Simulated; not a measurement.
**B3LYP/6-31G(d) (Cartesian functions) run of CN− (cyanide)**

What is the vertical ionisation energy of CN− (cyanide) at B3LYP/6-31G* (Cartesian functions)? 

Program for the calculation: unnamed code.

3 further runs of the same task are left out: 1 that didn't finish, 2 set aside as unsound or not needed.

## Step 1: The molecule

CN−: 2 atoms, total charge -1, spin state singlet. As SMILES, `[C-]#N`. Geometry: relaxed at PBE0-D4/def2-TZVPD.

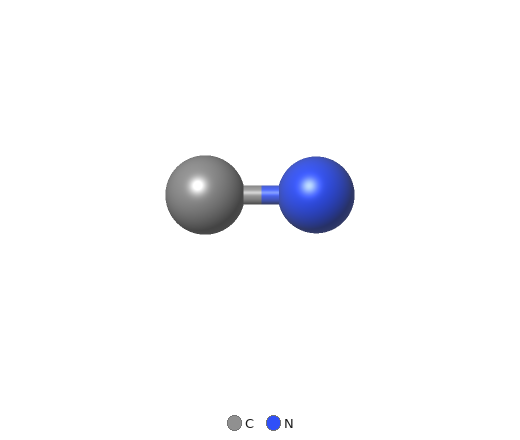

The structure, seen from a chosen angle (carbon grey, nitrogen blue).

## Step 2: The energy at B3LYP/6-31G(d) (Cartesian functions)

Contents of job.yaml:

```yaml
basis:
  gaussian:
    orbitals: "6-31G*"
crystal:
  periodic: [false, false, false]
  atoms:
    - {symbol: C, position_ang: [0.499700, -0.161700, 0.257300]}
    - {symbol: "N", position_ang: [-0.499700, 0.161700, -0.257300]}
total_charge: -1
magnetization:
  spin_polarized: false
hamiltonian:
  xc: {name: B3LYP}
accuracy: high
output: {orbitals: {seedname: orbitals}}
```

Command:

```
$ dft run job.yaml --threads 1 --pin off --max-ram 3480MiB --events-out events.jsonl --progress --plain --runs-dir runs
```

The log of the run:

```text
Warning: RAYON_NUM_THREADS=1 ignored (pool sized by the plan → 1); use --threads N
Functional definition: B3LYP
  name "B3LYP"
  parameter a0 = 0.2
  parameter ax = 0.72
  parameter ac = 0.81
  exchange = (1 - a0 - ax)*slater_x + ax*b88_x + a0*exact_x
  correlation = (1 - ac)*vwn_rpa_c + ac*lyp_c
545 factors; integrals over basis functions are off by at most 2.8e-9 eV
mean field evaluation 1: about -2525.6754 eV, gradient 9.1e0 eV
mean field evaluation 2: about -2525.0952 eV, gradient 1.9e1 eV
mean field evaluation 4: about -2525.8732 eV, gradient 3.6e-1 eV
mean field evaluation 8: about -2525.8726 eV, gradient 1.6e-4 eV
mean field evaluation 16: about -2525.8726 eV, gradient 3.6e-8 eV
mean field -2525.87256412 eV, -92.8241046336 hartree, gradient 3.6e-8 eV, S^2 0.000000; 0 other end points of the search recorded, 0 dependent functions left out
reference -2525.87258230 eV, -92.8241053017 hartree; 7, 7 occupied and 23, 23 virtual orbitals, 545 factors
Total energy: -2525.87258230 eV, -92.8241053017 hartree
```

It took 0.58 s on 1 thread of Arm Neoverse V1, shared host.

## Step 3: Doublet neutral CN at the same level

Contents of in.yaml:

```yaml
crystal:
  periodic: [false, false, false]
  atoms:
    - symbol: C
      position_ang: [0.499700, -0.161700, 0.257300]
    - symbol: N
      position_ang: [-0.499700, 0.161700, -0.257300]
basis:
  gaussian:
    orbitals: "6-31G*"
magnetization:
  spin_polarized: true
  initial_magnetization: 1
hamiltonian:
  xc: {name: B3LYP}
accuracy: high
output: {orbitals: {seedname: orbitals}}
```

Command:

```
$ dft run in.yaml --threads 1 --pin off --max-ram 3480MiB --events-out events.jsonl --progress --plain --runs-dir runs
```

The log of the run, shortened:

```text
Warning: RAYON_NUM_THREADS=1 ignored (pool sized by the plan → 1); use --threads N
[... 7 set-up lines as earlier in the session ...]
545 factors; integrals over basis functions are off by at most 2.8e-9 eV
mean field evaluation 1: about -2519.3909 eV, gradient 2.9e1 eV
mean field evaluation 2: about -2492.6576 eV, gradient 7.9e1 eV
mean field evaluation 4: about -2522.8030 eV, gradient 1.3e0 eV
mean field evaluation 8: about -2522.8140 eV, gradient 8.7e-2 eV
mean field evaluation 16: about -2522.8142 eV, gradient 7.9e-7 eV
mean field -2522.81415647 eV, -92.7117102254 hartree, gradient 6.0e-8 eV, S^2 0.757360; 1 other end points of the search recorded, 0 dependent functions left out
reference -2522.81417626 eV, -92.7117109529 hartree; 7, 6 occupied and 23, 24 virtual orbitals, 545 factors
Total energy: -2522.81417626 eV, -92.7117109529 hartree
```

Run time: 1.1 s. Hardware: 1 thread of Arm Neoverse V1, shared host.

## Step 4: What came out

Level: B3LYP/6-31G* (Cartesian functions).

| quantity | value |
| --- | --- |
| singlet CN−: total energy | -92.82411 Eh |
| singlet CN−: HOMO energy | 0.53 eV |
| singlet CN−: LUMO energy | 9.79 eV |
| singlet CN−: HOMO–LUMO gap (to an unbound level, set by the basis) | 9.26 eV |
| doublet neutral CN: total energy | -92.71171 Eh |
| doublet neutral CN: HOMO energy (highest over α and β) | -10.23 eV |
| doublet neutral CN: LUMO energy (lowest over α and β) | -6.56 eV |
| doublet neutral CN: ⟨S²⟩ | 0.757 |
| vertical detachment energy (to the doublet neutral) | 3.058 eV |

The vertical ionisation energy comes to 3.06 eV (71 kcal/mol). The negative HOMO energy of the first species, -0.53 eV, lies 3.59 eV below that difference. The HOMO (singlet CN−) lies at positive energy, 0.53 eV; only total energies tell whether the electron is bound.
